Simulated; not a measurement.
# Structure of YSb

YSb, hexagonal, space group P6₃/mmc (No. 194), with a = 5.214 Å and c = 6.050 Å. This is the relaxed structure, by PBEsol.

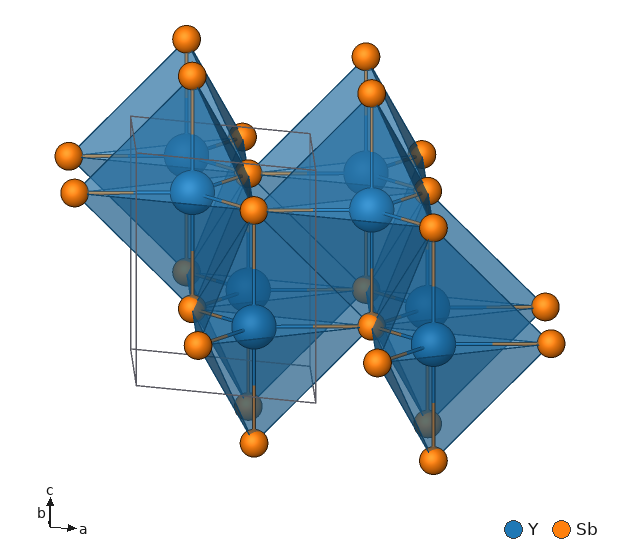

The Y atoms sit inside the shaded polyhedra. The frame is the conventional cell. Atoms beyond the cell are drawn where they complete the neighbours of those inside.

Each Y has five Sb neighbours, 3.01–3.03 Å away, at the corners of a trigonal bipyramid. The YSb₅ trigonal bipyramids share edges and corners with one another. Each Sb is bound to five Y. The bonds link all atoms into one three-dimensional net.

The conventional cell holds 2 formula units in 142.5 Å³, which makes a density of 4.91 g/cm³. This arrangement was built for the calculation; it isn't taken from a measured crystal.

Cost of the run (cell relaxation, PBEsol, YSb, 4 atoms, k-mesh 6×6×4, cutoff 420 eV): 17 s of wall time on 4 threads of Intel Xeon 6975P-C (Granite Rapids), shared host.
